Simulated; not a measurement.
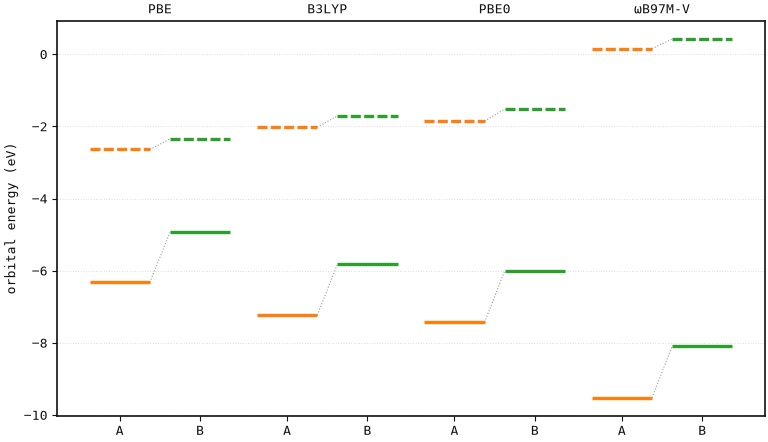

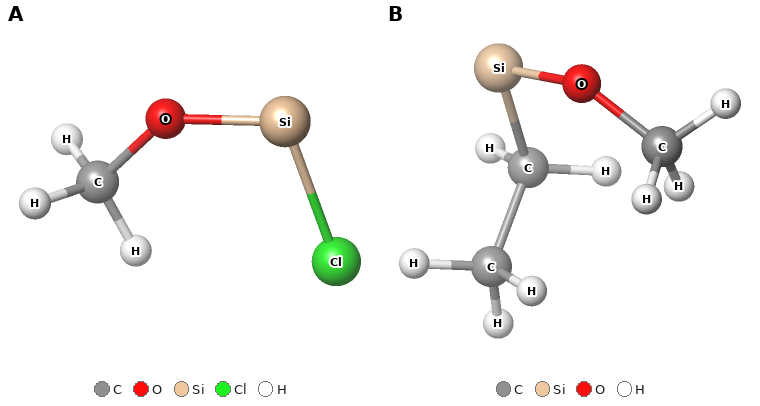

One change: A, CH₃ClOSi (SMILES CO[Si]Cl), becomes B, C₃H₈OSi (SMILES CC[Si]OC). Cl on Si is replaced by C₂H₅. HOMO (solid) and LUMO (dashed) computed in def2-TZVPP at PBE0-D4/def2-TZVP geometries, both minima by their frequencies, gas phase. Empty levels above zero depend strongly on the basis.

What does the change do to HOMO and LUMO?

Answer. PBE: the HOMO rises by 1.39 eV, the LUMO rises by 0.29 eV, and the separation goes from 3.68 to 2.59 eV. B3LYP: the HOMO rises by 1.40 eV, the LUMO rises by 0.31 eV, and the separation goes from 5.21 to 4.12 eV. PBE0: the HOMO rises by 1.42 eV, the LUMO rises by 0.33 eV, and the separation goes from 5.58 to 4.48 eV. ωB97M-V: the HOMO rises by 1.42 eV, the LUMO rises by 0.26 eV, and the separation goes from 9.68 to 8.52 eV.

Do the functionals agree on the effect?

Answer. They agree on the direction for both levels; the HOMO shift lies between 1.39 and 1.42 eV and the LUMO shift between 0.26 and 0.33 eV, while the separations themselves differ by up to 6.0 eV between functionals.

Known limits of this run: one conformer of each flexible molecule.
